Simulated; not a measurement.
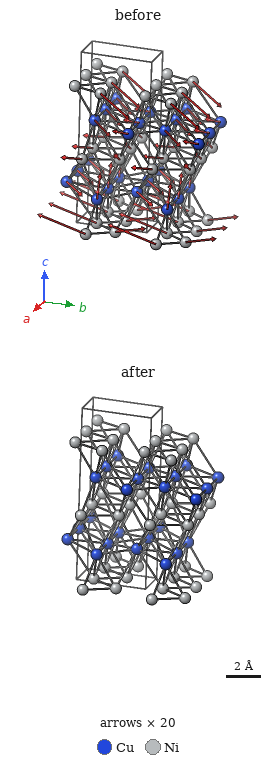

The structure of solid Cu$_{2}$Ni$_{3}$ (a generated structure, set up in P1) (coarse preliminary run) before (top) and after (bottom) a relaxation, at one scale. The red arrows give the displacements (the part carried along by the change of the cell is left out), magnified 20 times.

A ball-and-stick model of the cell of the calculation, repeated 3 × 2 × 1 with one cell outlined, seen slightly off an axis.

Theory: DFT PBE, scalar-relativistic, plane waves, PAW.

The input:
```yaml
crystal:
  lattice:
    - [1.2734050614, -2.182636875, -0.0159785186]
    - [-3.7959585894, -2.1686323235, 0.0076543478]
    - [0.0445343785, 1.4049539063, -10.2772429984]
  atoms:
    - { symbol: Cu, position: [0.8425681222, 0.9768069542, 0.696666403] }
    - { symbol: Cu, position: [0.3882808889, 0.4283322594, 0.7146090778] }
    - { symbol: Cu, position: [0.7253318375, 0.5421822321, 0.2795598841] }
    - { symbol: Cu, position: [0.120685257, 0.0145514662, 0.3122059269] }
    - { symbol: Ni, position: [0.9156677733, 0.5777054431, 0.9150941497], spin: 0.56 }
    - { symbol: Ni, position: [0.4316459444, 0.1380322181, 0.901742774], spin: 0.56 }
    - { symbol: Ni, position: [0.6540898425, 0.8044606333, 0.0987093902], spin: 0.56 }
    - { symbol: Ni, position: [0.0128100336, 0.4402695599, 0.0879793742], spin: 0.56 }
    - { symbol: Ni, position: [0.2180133102, 0.7708335916, 0.4941315237], spin: 0.26 }
    - { symbol: Ni, position: [0.6909069903, 0.306825642, 0.4993014964], spin: 0.26 }
basis:
  ecutwfc: 420
kpoints:
  mp_grid: { grid: [8, 6, 8] }
hamiltonian:
  xc: pbe
scf:
  occupations: { method: gaussian, width: 0.2 }
  lower_state_search: "off"
output:
  forces: true
  stress: true
  eigenvalues: true
  populations: true
magnetization:
  spin_polarized: true
relax:
  adjacent_minimum: "off"
  f_tol: 0.025
  max_steps: 60
  cell: { stress_tol: 0.25 }
```

Command:
```bash
dft run input.yaml --threads 4 --pin off --max-ram 8192MiB --backend cpu --events-out ev --progress --plain --runs-dir out
```

### What changed between the two?

The run was cut off at its time limit before the relaxation converged, so the last structure is only a point on the way. The atom that moves furthest relative to the cell is Ni8 (0.16 Å roughly along [2 −3 1]). Largest moves by element: Ni 0.16 Å, Cu 0.08 Å. The volume changes by −1.1 %, with a 2.527 → 2.528 Å (+0.1 %), b 4.372 → 4.297 Å (−1.7 %), c 10.373 → 10.426 Å (+0.5 %), α 94.2° → 93.6°, β 96.2° → 96.1°, γ 90.5° → 90.6°. Near-neighbour distances that change, for instance: Ni7–Ni8 1.842 → 2.060 Å, Cu4–Ni8 3.074 → 2.858 Å, Ni5–Ni8 1.924 → 2.131 Å, Cu1–Ni5 2.950 → 2.782 Å. Bond angles that change, for instance: Cu4–Ni8–Ni5 161.0° → 168.2°, Cu3–Ni8–Ni5 139.6° → 132.5°, Ni8–Ni7–Ni8 75.6° → 69.9°. The space group stays P1 (No. 1). The energy falls by 3.125 eV per cell of the calculation in 1 geometry step. Largest force component: 12 eV/Å at the start, 5.2 eV/Å at the end. Pressure: 19.95 GPa at the start and 8.41 GPa at the end.

The PBE cell relaxation behind this (10 atoms in its input) was stopped at its time limit after 9.1 min of wall time on 4 threads of Intel Xeon 6975P-C (Granite Rapids), with a peak memory of 3.3 GiB. The host was shared with other jobs. The program was a development build.
